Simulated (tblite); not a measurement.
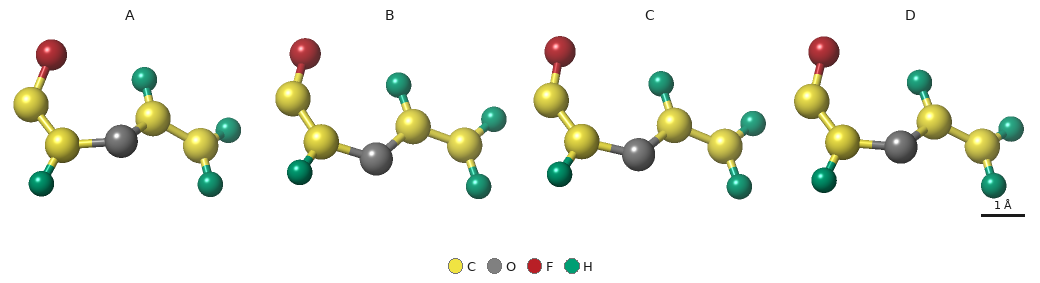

4 geometries from one relaxation of C$_{4}$H$_{4}$FO (multiplicity 2), in shuffled order. A ball-and-stick model, seen at a tilt.

These are results of GFN2-xTB geometry optimisation, gas phase in tblite, not measurements. 

Question: Put them in the order of the run, from the start to the converged end.

Answer: A, D, C, B. They are steps 0, 10, 19, 49, at +32.6 kJ/mol, +11.7 kJ/mol, +3.51 kJ/mol relative to the last. Over 49 geometry steps the energy falls by 32.6 kJ/mol. The atom that moves furthest after the best rigid fit is the O atom (0.56 Å). Largest moves by element: O 0.56 Å, H 0.42 Å, F 0.26 Å, C 0.20 Å. Some distances before and after: C–O 1.399 → 1.373 Å, C–F 1.344 → 1.324 Å, C–C 1.339 → 1.323 Å, C–H 1.085 → 1.073 Å. Among the angles between lasting bonds that change: C–C–F 124.3° → 135.4°, O–C–H 126.2° → 117.2°, O–C–H 118.0° → 109.7°. Groups turn about C–O by about 45°, C–O by about 40°. The run took 0.19 s on 1 thread of Intel(R) Xeon(R) CPU @ 2.60GHz, on a shared host.
